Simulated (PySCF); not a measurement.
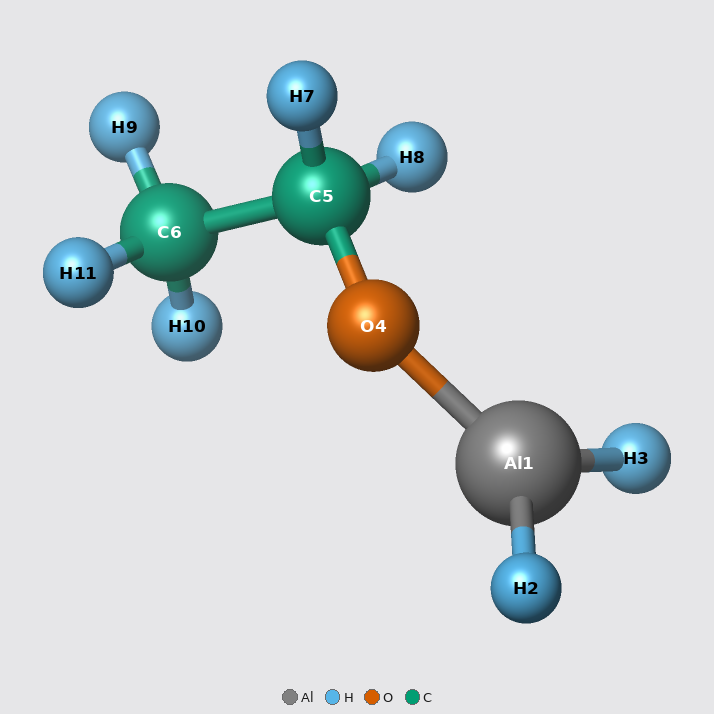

The computed structure is the end point of a PBE0-D3(BJ)/def2-SVP optimisation. No frequency run is at hand to confirm it as a minimum. Method: delta-SCF UKS SCAN, pcX-2 on the ionised atom (unc-x2c-TZVPall on a metal), pcseg-1 elsewhere, spin-free X2C (PySCF 2.14.0).

Give the core-electron binding energies (to vacuum; p and d levels without spin–orbit splitting) of Al1 1s, Al1 2p, O4 1s, C5 1s, C6 1s.

```
atom  level  binding energy (eV)
 Al1     1s               1567.2
 Al1     2p                 80.8
  O4     1s                537.4
  C5     1s                292.2
  C6     1s                290.6
```

Cost: the PySCF run behind this (11 atoms in its input) took 17 s (wall time) on one thread of Arm Neoverse V2, with a peak memory of 0.46 GiB. The host was shared, so the time is rough.
